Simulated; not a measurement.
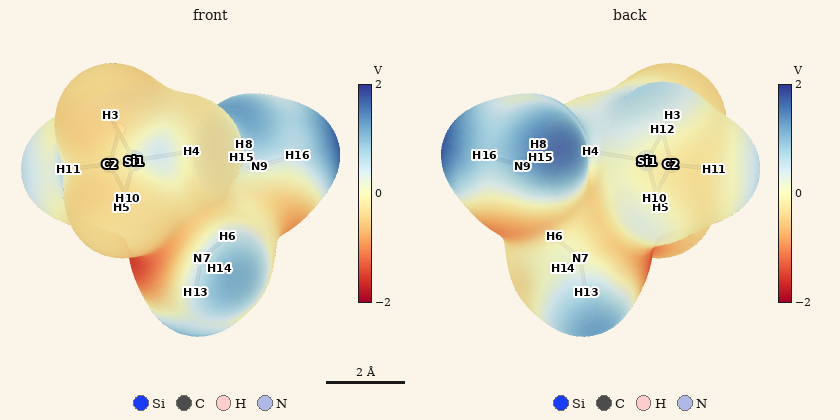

Figure 1: CH₆Si···NH₃···NH₃. The electrostatic potential painted on the density surface at 0.002 e/bohr³, seen from the front and from behind; the colour scale runs from red (negative) to blue (positive).

The reactant side of a reaction path; geometry: PBE0-D4/def2-TZVP.

These are results of RKS PBE0-D4/def2-TZVPP, not measurements.

Input

```
crystal:
  periodic: [false, false, false]
  atoms:
    - {symbol: Si, position_ang: [-0.001822, 0.577464, -1.815834]}
    - {symbol: C, position_ang: [0.732420, -1.085294, -1.380845]}
    - {symbol: H, position_ang: [0.760229, 1.159828, -2.961910]}
    - {symbol: H, position_ang: [0.129007, 1.552566, -0.697010]}
    - {symbol: H, position_ang: [-1.423539, 0.490234, -2.231224]}
    - {symbol: H, position_ang: [-1.072022, -0.026852, 1.488654]}
    - {symbol: N, position_ang: [-1.785280, -0.244979, 0.793508]}
    - {symbol: H, position_ang: [1.118362, 1.023894, 1.364610]}
    - {symbol: N, position_ang: [0.922588, 0.509138, 2.215672]}
    - {symbol: H, position_ang: [0.175641, -1.518769, -0.549744]}
    - {symbol: H, position_ang: [0.677572, -1.763759, -2.235358]}
    - {symbol: H, position_ang: [1.784033, -0.986218, -1.100178]}
    - {symbol: H, position_ang: [-2.315024, -1.039500, 1.130276]}
    - {symbol: H, position_ang: [-2.424340, 0.539456, 0.754936]}
    - {symbol: H, position_ang: [1.544783, -0.289792, 2.229406]}
    - {symbol: H, position_ang: [1.177193, 1.102782, 2.995141]}
basis:
  gaussian: {orbitals: def2-TZVPP}
hamiltonian: {xc: pbe0, dispersion: d4}
output: {orbitals: {seedname: orbitals}}
```

Run with:

```sh
dft run in.yaml --threads 8 --pin off --events-out ev --progress --plain --max-ram 19148MiB
```

> Describe the electrostatic potential map.

The most negative region (about −1.5 V) lies over N7, the most positive (about +1.7 V) over H15 and H16. N7 is a likely acceptor of a hydrogen bond.

Timing: the PBE0-D4/def2-TZVPP run behind this (16 atoms in its input) took 1.8 s of wall time on 8 threads of Arm Neoverse V2. The host was shared, and the program was a development build.
